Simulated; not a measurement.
**Geometry relaxation, with input and output: CHBr2Cl**

CHBr2Cl, computed with PBE/def2-SVP, RKS.

The geometry comes from this level: PBE0-D4/def2-TZVP. Figures and captions count atoms from 1; the log counts them from 0 in places.

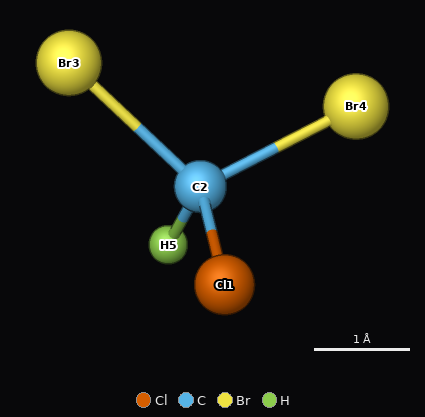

The starting structure (ball-and-stick view, seen at a tilt; atoms are numbered from 1 in the order of the input). Bond lengths as drawn: Br–C 1.93 Å, C–Cl 1.75 Å and C–H 1.08 Å.

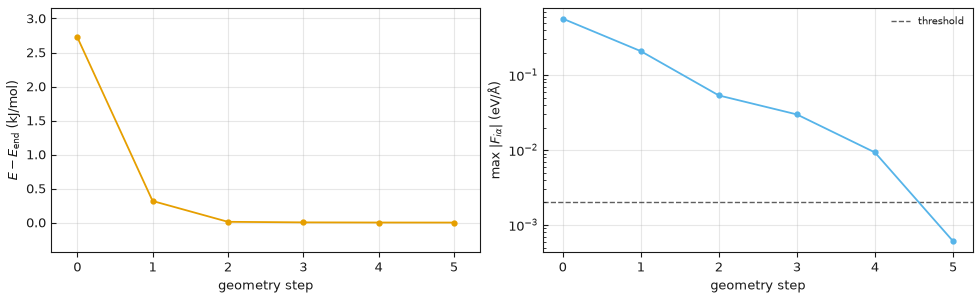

Progress of the relaxation, step by step (the first geometry is step 0 here and step 1 in the log).

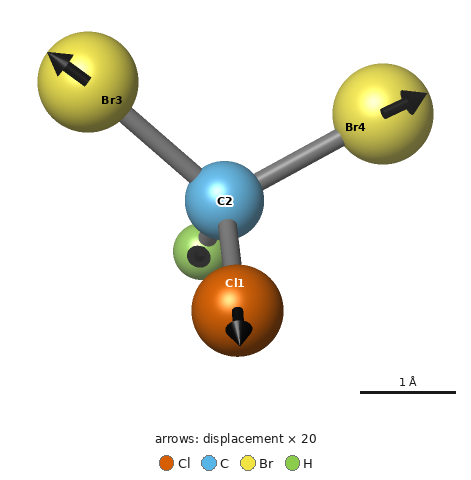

The starting structure with the displacements as black arrows, magnified 20 times (ball-and-stick view, seen at a tilt). The two geometries are laid on each other by the best rigid fit. Over 5 geometry steps the energy falls by 2.73 kJ/mol. The largest force component goes from 0.57 to 0.00061 eV/Å. The largest moves after the best rigid fit, 0.027 Å, are those of Br3 and Br4. Largest moves by element: Br 0.027 Å, Cl 0.025 Å, H 0.016 Å, C 0.004 Å. Distances before and after: C2–Br3 1.928 → 1.955 Å, Cl1–C2 1.749 → 1.771 Å, C2–H5 1.083 → 1.102 Å. (Atoms are counted from 1 in the order of the input.)

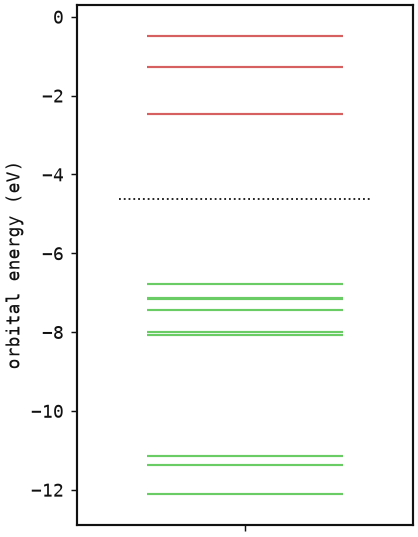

Orbital energies near the frontier; the dotted line parts filled from empty levels, and levels within 0.02 eV of each other stand side by side. Highest filled −6.77 eV, lowest empty −2.45 eV, 4.32 eV apart.

The input that produced these results follows, with the program's output.

**Input**
```yaml
crystal:
  periodic: [false, false, false]
  atoms:
    - {symbol: Cl, position_ang: [-0.663610, 0.371130, 1.583100]}
    - {symbol: C, position_ang: [0.056390, 0.109080, 0.011040]}
    - {symbol: Br, position_ang: [1.210090, -1.435560, 0.006830]}
    - {symbol: Br, position_ang: [-1.281360, -0.007620, -1.372350]}
    - {symbol: H, position_ang: [0.678490, 0.962980, -0.228630]}
basis:
  gaussian:
    orbitals: def2-SVP
total_charge: 0
hamiltonian:
  xc: pbe
relax:
  f_tol: 0.002
output: {orbitals: {seedname: orbitals}}
```

Launch command:
```bash
dft run run.yaml --threads 1 --pin off --max-ram 3480MiB --events-out events.jsonl --progress --plain --runs-dir runs
```

**What the program printed**
```
The last accepted step is kept in runs//last_step.txt (removed where the run ends without a failure and the disk answers)
Functional definition: PBE
  name "PBE"
  parameter kappa = 0.804
  parameter beta = 0.06672455060314922
  exchange = pbe_x(kappa = kappa, mu = beta*pi^2/3)
  correlation = pbe_c(beta = beta)
1101 factors; their error is unknown
mean field evaluation 1: about -153617.5893 eV, gradient 2.7e1 eV
mean field evaluation 2: about -153612.6708 eV, gradient 5.0e1 eV
mean field evaluation 4: about -153619.1425 eV, gradient 9.7e-1 eV
mean field evaluation 8: about -153619.1394 eV, gradient 2.6e-2 eV
mean field evaluation 16: about -153619.0141 eV, gradient 5.3e-5 eV
mean field -153619.01412467 eV, -5645.3946423740 hartree, gradient 5.3e-5 eV, S^2 0.000000; 0 other end points of the search recorded, 0 dependent functions left out
the calculation of the forces begins
reference -153619.01415248 eV, -5645.3946433961 hartree; 47, 47 occupied and 54, 54 virtual orbitals, 1101 factors
relax step   1: F+E_penalty+E_count = -153619.01412467 eV  Δ(F+E_penalty+E_count) = +0.000e0 eV  max|allowed force component| = 5.686e-1 eV/Å  Δτ_max = 0.0000 Å  (24 SCF iters, accepted)
these checks for a lower state are left out or cut short: starts, cluster_reference, orbital_swaps, neighbouring_geometries, increment
1101 factors; their error is unknown
mean field -153619.03908660 eV, -5645.3955597078 hartree, gradient 1.0e-5 eV, S^2 0.000000; 0 other end points of the search recorded, 0 dependent functions left out
the calculation of the forces begins
reference -153619.03911459 eV, -5645.3955607366 hartree; 47, 47 occupied and 54, 54 virtual orbitals, 1101 factors
relax step   2: F+E_penalty+E_count = -153619.03908660 eV  Δ(F+E_penalty+E_count) = -2.496e-2 eV  max|allowed force component| = 2.094e-1 eV/Å  Δτ_max = 0.0237 Å  (27 SCF iters, accepted)
these checks for a lower state are left out or cut short: starts, cluster_reference, orbital_swaps, neighbouring_geometries, increment
1101 factors; their error is unknown
mean field -153619.04225930 eV, -5645.3956763027 hartree, gradient 2.7e-5 eV, S^2 0.000000; 0 other end points of the search recorded, 0 dependent functions left out
the calculation of the forces begins
reference -153619.04228731 eV, -5645.3956773320 hartree; 47, 47 occupied and 54, 54 virtual orbitals, 1101 factors
relax step   3: F+E_penalty+E_count = -153619.04225930 eV  Δ(F+E_penalty+E_count) = -3.173e-3 eV  max|allowed force component| = 5.366e-2 eV/Å  Δτ_max = 0.0140 Å  (26 SCF iters, accepted)
these checks for a lower state are left out or cut short: starts, cluster_reference, orbital_swaps, neighbouring_geometries, increment
1101 factors; their error is unknown
mean field evaluation 32: about -153619.0423 eV, gradient 1.2e-1 eV
mean field -153619.04234465 eV, -5645.3956794393 hartree, gradient 1.8e-5 eV, S^2 0.000000; 0 other end points of the search recorded, 0 dependent functions left out
the calculation of the forces begins
reference -153619.04237267 eV, -5645.3956804689 hartree; 47, 47 occupied and 54, 54 virtual orbitals, 1101 factors
relax step   4: F+E_penalty+E_count = -153619.04234465 eV  Δ(F+E_penalty+E_count) = -8.535e-5 eV  max|allowed force component| = 2.993e-2 eV/Å  Δτ_max = 0.0019 Å  (21 SCF iters, accepted)
these checks for a lower state are left out or cut short: starts, cluster_reference, orbital_swaps, neighbouring_geometries, increment
1101 factors; their error is unknown
mean field -153619.04236681 eV, -5645.3956802535 hartree, gradient 2.0e-5 eV, S^2 0.000000; 0 other end points of the search recorded, 0 dependent functions left out
the calculation of the forces begins
reference -153619.04239482 eV, -5645.3956812830 hartree; 47, 47 occupied and 54, 54 virtual orbitals, 1101 factors
relax step   5: F+E_penalty+E_count = -153619.04236681 eV  Δ(F+E_penalty+E_count) = -2.216e-5 eV  max|allowed force component| = 9.306e-3 eV/Å  Δτ_max = 0.0018 Å  (22 SCF iters, accepted)
these checks for a lower state are left out or cut short: starts, cluster_reference, orbital_swaps, neighbouring_geometries, increment
1101 factors; their error is unknown
mean field -153619.04237281 eV, -5645.3956804741 hartree, gradient 5.4e-5 eV, S^2 0.000000; 0 other end points of the search recorded, 0 dependent functions left out
the calculation of the forces begins
reference -153619.04240083 eV, -5645.3956815036 hartree; 47, 47 occupied and 54, 54 virtual orbitals, 1101 factors
relax step   6: F+E_penalty+E_count = -153619.04237281 eV  Δ(F+E_penalty+E_count) = -6.002e-6 eV  max|allowed force component| = 6.100e-4 eV/Å  Δτ_max = 0.0006 Å  (18 SCF iters, accepted)
1101 factors; their error is unknown
mean field -153619.04237281 eV, -5645.3956804741 hartree, gradient 5.4e-5 eV, S^2 0.000000; 1 other end points of the search recorded, 0 dependent functions left out
the calculation of the forces begins
reference -153619.04240083 eV, -5645.3956815036 hartree; 47, 47 occupied and 54, 54 virtual orbitals, 1101 factors
Total energy: -153619.04240083 eV, -5645.3956815036 hartree
Atom 0 at    -0.672699     0.377458     1.606039 Å, force     0.000135     0.000058    -0.000188 eV/Å
Atom 1 at     0.054426     0.108337     0.013846 Å, force    -0.000384    -0.000610     0.000069 eV/Å
Atom 2 at     1.228843    -1.454861     0.006299 Å, force     0.000141    -0.000061     0.000118 eV/Å
Atom 3 at    -1.298713    -0.006214    -1.392849 Å, force    -0.000172     0.000100    -0.000055 eV/Å
Atom 4 at     0.688143     0.975290    -0.233346 Å, force     0.000280     0.000514     0.000056 eV/Å
Dipole moment:     0.111853     0.161616    -0.034730 e Å
```

**Trajectory as extended XYZ (Å, eV, eV/Å), 6 frames, from step=1 to step=6**
```
5
Properties=species:S:1:pos:R:3:forces:R:3 step=1 energy=-153619.01412
Cl   -0.6636    0.3711    1.5831   -0.2388   0.1328   0.5686
C     0.0564    0.1091    0.0110   -0.1532  -0.2317   0.0371
Br    1.2101   -1.4356    0.0068    0.3693  -0.4213  -0.0175
Br   -1.2814   -0.0076   -1.3723   -0.3660   0.0003  -0.4243
H     0.6785    0.9630   -0.2286    0.3887   0.5200  -0.1640
5
Properties=species:S:1:pos:R:3:forces:R:3 step=2 energy=-153619.03909
Cl   -0.6673    0.3804    1.5993   -0.1139   0.0033   0.2094
C     0.0498    0.1021    0.0157    0.0671   0.0484  -0.0714
Br    1.2306   -1.4473    0.0071    0.0560  -0.1329  -0.0029
Br   -1.2944   -0.0001   -1.3906   -0.1038  -0.0414  -0.0914
H     0.6812    0.9648   -0.2316    0.0946   0.1226  -0.0437
5
Properties=species:S:1:pos:R:3:forces:R:3 step=3 energy=-153619.04226
Cl   -0.6722    0.3772    1.6049   -0.0175   0.0085   0.0403
C     0.0543    0.1098    0.0156    0.0211  -0.0151  -0.0537
Br    1.2276   -1.4557    0.0053    0.0026   0.0098   0.0057
Br   -1.2983   -0.0079   -1.3930    0.0025   0.0099   0.0058
H     0.6886    0.9766   -0.2328   -0.0087  -0.0132   0.0019
5
Properties=species:S:1:pos:R:3:forces:R:3 step=4 energy=-153619.04234
Cl   -0.6725    0.3772    1.6055   -0.0084   0.0043   0.0198
C     0.0541    0.1088    0.0148    0.0112  -0.0093  -0.0299
Br    1.2291   -1.4551    0.0064   -0.0048   0.0060   0.0007
Br   -1.2990   -0.0061   -1.3931    0.0048   0.0005   0.0060
H     0.6883    0.9752   -0.2336   -0.0027  -0.0015   0.0034
5
Properties=species:S:1:pos:R:3:forces:R:3 step=5 energy=-153619.04237
Cl   -0.6725    0.3776    1.6058   -0.0011  -0.0018  -0.0001
C     0.0545    0.1080    0.0133   -0.0024   0.0045   0.0093
Br    1.2290   -1.4550    0.0065   -0.0002   0.0001  -0.0024
Br   -1.2990   -0.0061   -1.3928    0.0017  -0.0010  -0.0013
H     0.6880    0.9755   -0.2328    0.0020  -0.0018  -0.0056
5
Properties=species:S:1:pos:R:3:forces:R:3 step=6 energy=-153619.04237
Cl   -0.6727    0.3775    1.6060    0.0001   0.0001  -0.0002
C     0.0544    0.1083    0.0138   -0.0004  -0.0006   0.0001
Br    1.2288   -1.4549    0.0063    0.0001  -0.0001   0.0001
Br   -1.2987   -0.0062   -1.3928   -0.0002   0.0001  -0.0001
H     0.6881    0.9753   -0.2333    0.0003   0.0005   0.0001
```

**Key numbers**

- outcome: converged
- total energy: −5645.395682 hartree
- basis functions: 101
- largest force: 0.001 eV/Å
- SCF solution under orbital rotations: stable
- HOMO: −6.77 eV
- LUMO: −2.45 eV
- dipole moment: 0.96 D
- hardware: 1 thread of Arm Neoverse V2, 24 GiB of memory available, shared host
- wall time: 21 s
- peak memory: 0.14 GiB
